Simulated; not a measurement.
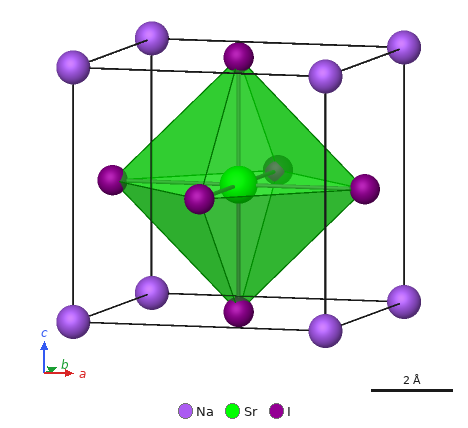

The image is a polyhedral drawing of a crystal, viewed slightly off an axis. The conventional unit cell is drawn as a box.

NaSrI3, space group P4/mmm (No. 123), a = 6.558 Å, b = 6.558 Å, c = 6.361 Å, α = 90.00°, β = 90.00°, γ = 90.00°. The structure comes from a structure type filled with these elements by a generator (whether the compound takes this form wasn't checked). The cell was then strained or its atoms displaced on purpose. It was run through an electronic-structure code as a DFT input.

This one geometry was computed with an electronic-structure code (DFT, plane waves, PAW) at three levels of theory: r2SCAN, HSE06 and PBE. It was relaxed with r2SCAN and then strained.

Question: How does the band gap change with the level of theory?

Answer: PBE: a gap of 2.37 eV, indirect; r2SCAN: a gap of 3.09 eV, indirect; HSE06: a gap of 3.32 eV, indirect.

Question: Collect the results in a table.

Answer:
| level | cutoff (eV) | k-mesh of the run's cell | gap (eV) | pressure (GPa) |
| --- | --- | --- | --- | --- |
| r2SCAN | 500 | 4×4×4 | 3.09 | -0.5 |
| HSE06 | 420 | 2×2×2 | 3.32 | -0.4 |
| PBE | 420 | 4×4×4 | 2.37 | -0.4 |

Gaps are taken on the k-mesh, the band path or extra points of each run.

Wall times with 5 atoms in the input: PBE single point, 15 s; r2SCAN single point, 29 s; HSE06 single point, 2.6 min. They ran on 2 threads (processor not recorded). Launch command: `dft run input.yaml --threads 2 --pin off --max-ram 2211MiB --backend cpu --events-out ev --progress --plain --runs-dir out`. This isn't a like-for-like benchmark. The program was a development build.
